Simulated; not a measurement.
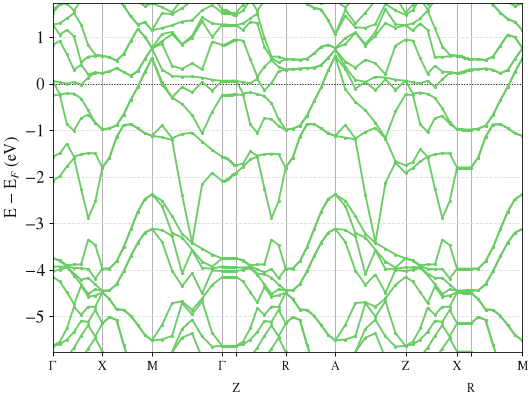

Band structure. Energies are counted from the Fermi level. The path runs straight from each named point to the next.

The input:

```
crystal:
  lattice:
    - [2.850765, 2.850765, 0.0]
    - [2.850765, -2.850765, 0.0]
    - [0.0, 0.0, -14.45593]
  atoms:
    - { symbol: O, position: [0.25, 0.25, 0.0] }
    - { symbol: O, position: [0.75, 0.75, 0.0] }
    - { symbol: Bi, position: [0.25, 0.75, 0.9051] }
    - { symbol: Bi, position: [0.75, 0.25, 0.0949] }
    - { symbol: As, position: [0.25, 0.25, 0.5] }
    - { symbol: As, position: [0.75, 0.75, 0.5] }
    - { symbol: "Y", position: [0.25, 0.75, 0.5994] }
    - { symbol: "Y", position: [0.75, 0.25, 0.4006] }
  symmetry: { tolerance: 0.0003 }
kpoints:
  mp_grid: { grid: [8, 8, 3], shift: [0, 0, 0] }
  band_path:
    path:
      - [0.0, 0.0, 0.0]
      - [0.0, -0.5, 0.0]
      - [0.5, -0.5, 0.0]
      - [0.0, 0.0, 0.0]
      - [0.0, 0.0, -0.5]
      - [0.0, -0.5, -0.5]
      - [0.5, -0.5, -0.5]
      - [0.0, 0.0, -0.5]
      - [0.0, -0.5, 0.0]
      - [0.0, -0.5, -0.5]
      - [0.5, -0.5, 0.0]
    npoints: 7
magnetization:
  spin_polarized: false
scf:
  occupations: { method: fermi_dirac }
  lower_state_search: "off"
  max_iter: 200
hamiltonian:
  pseudopotentials: { kind: paw }
  xc: r2scan
total_charge: -2
basis:
  ecutwfc: 500
  fft_grid_basis: typed
output:
  forces: true
  stress: true
  eigenvalues: true
  bader: true
  populations: true
  elf: true
  write_potential: true
  volumetric_format: npy
  dos:
    e_range: [-12, 8]
    de: 0.05
    projected: { site_lists: { As: [As], Bi: [Bi], O: [O], "Y": ["Y"] } }
checkpoint:
  read: saved_state
```

Launched with:
```bash
dft run input.yaml --threads 1 --pin off --max-ram 2560MiB --backend cpu --events-out ev --progress --plain --runs-dir out
```

> Is there a gap at the Fermi level?

A metal: 3 bands cross the Fermi level along this path.

> Which levels at M lie nearest to the Fermi level?

At M the nearest levels lie 1.12 eV below and 0.55 eV above the Fermi level.

The structure was built from a prototype or by substitution, so it need not be a known phase. The atoms aren't at rest in this cell (largest force 6.4 eV/Å), so the relaxed material can differ. The cell carries a charge of -2 e on a uniform background. Spin-orbit coupling is left out, which matters for Bi.

Time and hardware: the run behind this (8 atoms in its input) took 2.7 min on one thread of Arm Neoverse V1, with a peak memory of 1.2 GiB. The host was shared, and the program was a development build.
